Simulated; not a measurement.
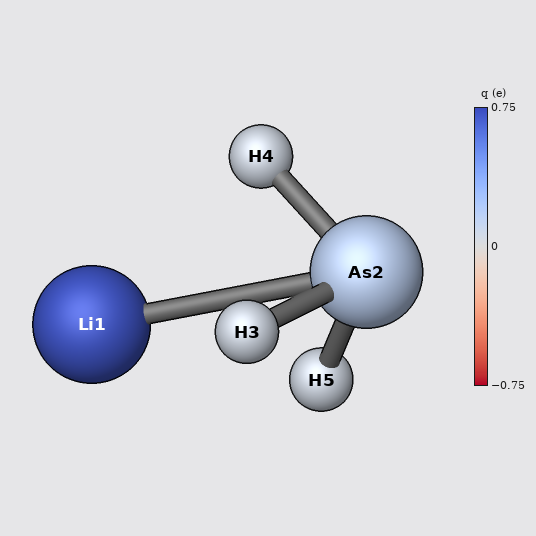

Atoms are coloured by their Mulliken charges. State: charge +1, singlet. Computed geometry: PBE-D4/def2-SVP optimisation. No frequency run is at hand to confirm it as a minimum. Properties computed with RKS PBE-D4/def2-SVP.

List the Mulliken charges.

| atom | value (e) |
| --- | --- |
| Li1 | 0.71 |
| As2 | 0.15 |
| H3 | 0.05 |
| H4 | 0.05 |
| H5 | 0.05 |

Mulliken values depend strongly on the basis set and can even reverse the polarity of a bond.

Run time: the run behind this (5 atoms in its input) needed 5.5 s of wall time on 2 threads of Arm Neoverse V1. The host was shared, and the program was a development build.
